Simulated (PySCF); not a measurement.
**C3H8NO2Si2 (doublet): density, localisation and related maps**

```xyz
16

N     2.5261    0.7114   -0.6083
C     2.1850   -0.3310    0.1784
O     2.9827   -0.8679    0.9237
Si    0.3678   -0.9074    0.0607
C    -0.8195   -0.2191    1.4044
C    -2.0285    0.2380    0.6838
Si   -1.8278    0.4168   -1.1434
O    -0.2803   -0.1809   -1.2450
H     1.8667    1.0741   -1.2733
H     3.4829    1.0316   -0.6352
H     0.2589   -2.3586   -0.0604
H    -1.0738   -0.9149    2.2064
H    -0.3441    0.6351    1.9035
H    -2.9375    0.3800    1.2473
H    -2.6620   -0.4638   -1.9568
H    -1.7039    1.7655   -1.6973
```

Geometry: GFN2-xTB.

Theory: PySCF, UKS B3LYP, pcH-1 on C H N O Si, non-relativistic, mean-field spin-orbit, GIAO.

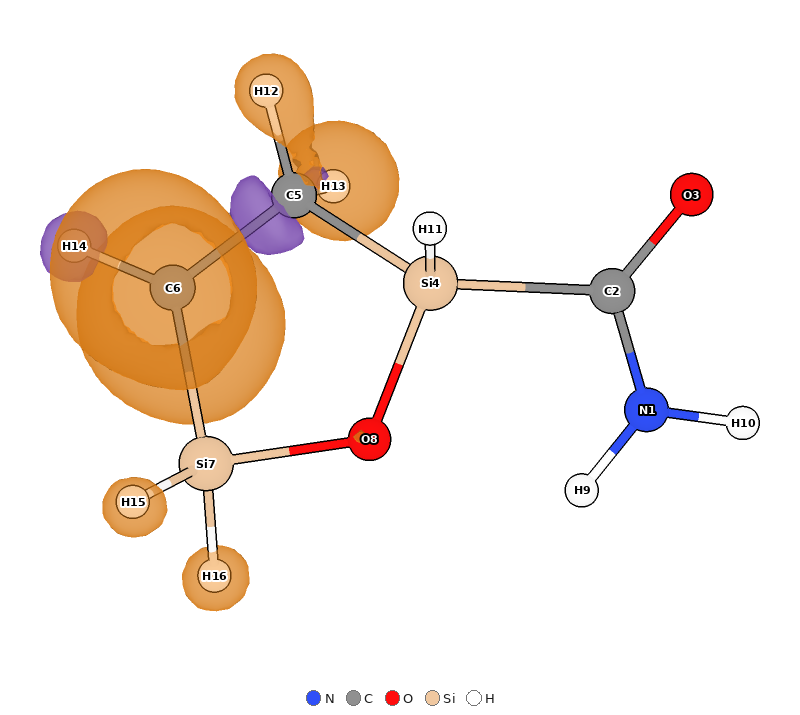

Figure 1. Isosurfaces of the spin density (α minus β) at +0.02 (orange) and −0.02 e/Å³ (purple), seen across its widest extent.

### Where is the unpaired spin?

The unpaired spin (1 electron) lies mostly on C6 (about 0.7), in electrons by Hirshfeld's partition.

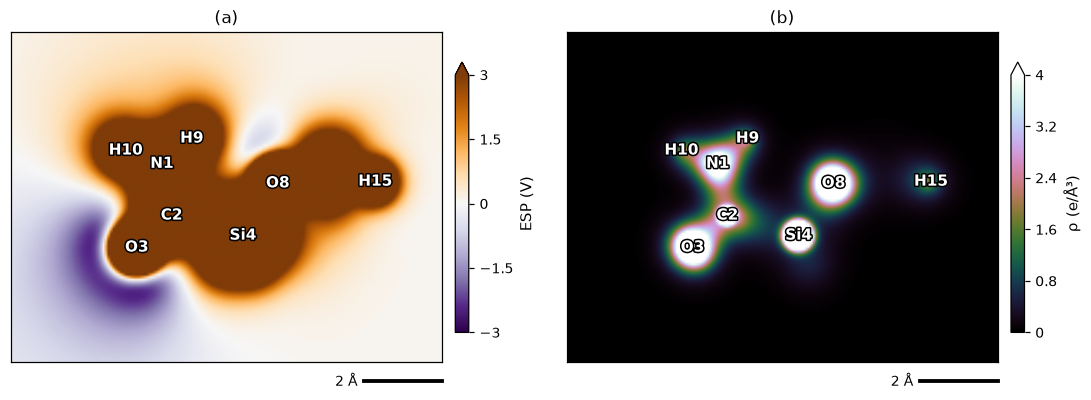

Figure 2. (a) molecular electrostatic potential; (b) electron density on the plane of atoms C2, N1 and H9.

### Read the bonding off the picture.

Atoms in the plane: N, C, O, Si and H.
C–O (1.22 Å): ρ at the midpoint is about 3.2 e/Å³.
C–N (1.35 Å): ρ at the midpoint is about 2.4 e/Å³.
Si–O (1.63 Å): ρ is about 1.2 e/Å³ halfway.
N–H (1.00 Å): ρ at the midpoint is about 2.9 e/Å³.
C–Si (1.91 Å): ρ at the midpoint is about 0.96 e/Å³.
In this plane, outside the dense part of the molecule, the potential is most negative (−2.5 V) near O3.

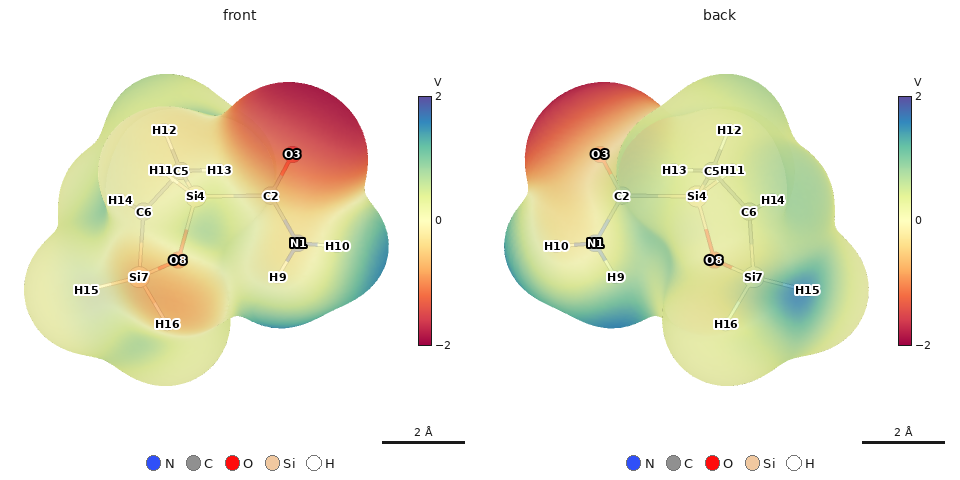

Figure 3. The electrostatic potential painted on the density surface at 0.001 e/bohr³, seen from the front and from behind; red is negative and blue positive.

### Where is the surface potential most negative and most positive?

The most negative region (about −1.8 V) lies over O3, the most positive (about +1.5 V) over Si7, H9 and H10. O3 is a likely acceptor of a hydrogen bond.

Timing: the PySCF run behind this (16 atoms in its input) took 2.6 min on one thread of Arm Neoverse V1, with a peak memory of 1 GiB. The host was shared with other jobs.
